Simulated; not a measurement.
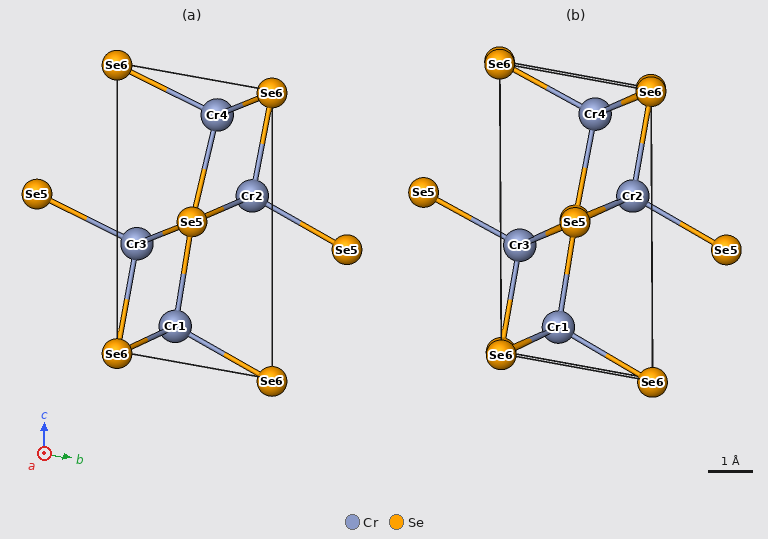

The structure of solid Cr₂Se (built on the fluorite_225 type) (coarse preliminary run) before (left) and after (right) a relaxation, at one scale.

A ball-and-stick model of the cell of the calculation, reduced to other axes, seen along the a axis. Lengths and directions refer to the drawn axes.

All numbers below come from DFT PBE, scalar-relativistic, plane waves, PAW. (plane-wave cutoff 420 eV; k-point mesh 8 × 8 × 8; occupations gaussian; smearing width 0.1 eV; collinear spin; cell and atoms relaxed; force threshold 0.015 eV/Å; at most 120 steps)

> What changed between the two?

The run was cut off at its time limit before the relaxation converged, so the last structure is only a point on the way. The energy falls by 52.6 meV per atom in 1 geometry step. Largest force component: 1.6 eV/Å at the start, 0.58 eV/Å at the end. The pressure goes from −1.61 to 0.73 GPa. Cr3 moves most relative to the cell: 0.074 Å along [2 0 −1]. By element the largest moves are Cr 0.074 Å, Se 0.053 Å. The volume changes by −2.9 %, with a 4.047 → 4.009 Å (−0.9 %), b 4.109 → 4.021 Å (−2.1 %), c 6.826 → 6.896 Å (+1.0 %), β 104.6° → 105.9°. Among the contacts that change: Cr2–Cr3 2.644 → 2.780 Å, Cr3–Se5 2.628 → 2.528 Å, Cr3–Se5 (another image) 2.251 → 2.342 Å, Cr2–Se5 2.582 → 2.497 Å. Bond angles that change, for instance: Se5–Cr3–Se5 117.1° → 111.8°, Se5–Cr4–Se6 103.1° → 107.9°, Se5–Cr1–Se6 114.3° → 111.5°. The space group stays P1 (No. 1).

The PBE cell relaxation behind this (6 atoms in its input) was stopped at its time limit after 19 min of wall time on one thread of Arm Neoverse V1, with a peak memory of 1.9 GiB. Command: `dft run input.yaml --threads 1 --pin off --max-ram 2560MiB --backend cpu --events-out ev --progress --plain --runs-dir out`. The host was shared, so the time is rough. The program was a development build.
